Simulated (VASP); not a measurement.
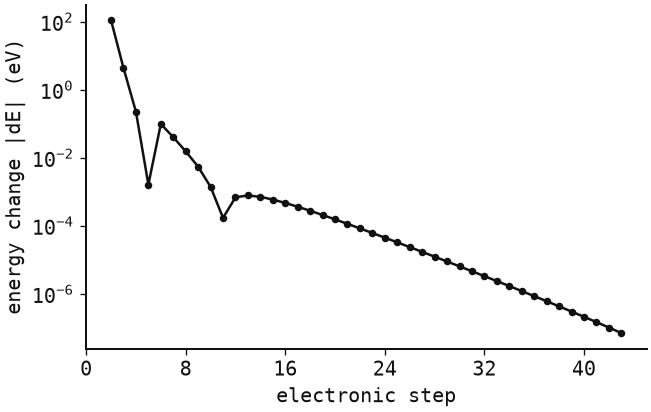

The plot shows the electronic steps of a calculation: energy change |dE|.

CaSe (2 atoms in the cell), run with VASP.

INCAR
```
EDIFF = 1.00e-07
GGA = PE
PREC = Accurate
IBRION = -1
ISIF = 2
NBANDS = 15
NELM = 120
NSW = 0
LASPH = .TRUE.
LCHARG = .FALSE.
LWAVE = .FALSE.
LREAL = .FALSE.
ISMEAR = 0
SIGMA = 0.01
ENCUT = 500
IMIX = 1
AMIX = 0.2
```

KPOINTS
```
KPOINTS created by Atomic Simulation Environment
0
Gamma
8 8 8
0 0 0
```

POSCAR
```
Ca Se
 1.0000000000000000
     0.0000000000000000    3.0565611637000001    2.9378032961999998
     3.0565611637000001    0.0000000000000000    2.9378032961999998
     3.0565611637000001    3.0565611637000001    0.0000000000000000
 Ca  Se
   1   1
Cartesian
  0.0000000000000000  0.0000000000000000  0.0000000000000000
  3.0565611636999996  3.0565611636999996  2.9378032961999994
```

### Was self-consistency reached?

The run converged; it took 43 steps. The energy change falls unevenly and jumps up by a factor of two or more twice on the way down, most sharply at step 6 (by a factor of about 60). The jump at step 6 comes where the charge density, held fixed for the first 5 steps, starts to be updated.

Cost: the VASP run behind this (2 atoms in its input) took 2.4 min of wall time on one MPI rank of Intel Xeon Platinum 8488C. Command: `mpirun -np 1 vasp_std`. The host was shared with other jobs, which can slow a run.
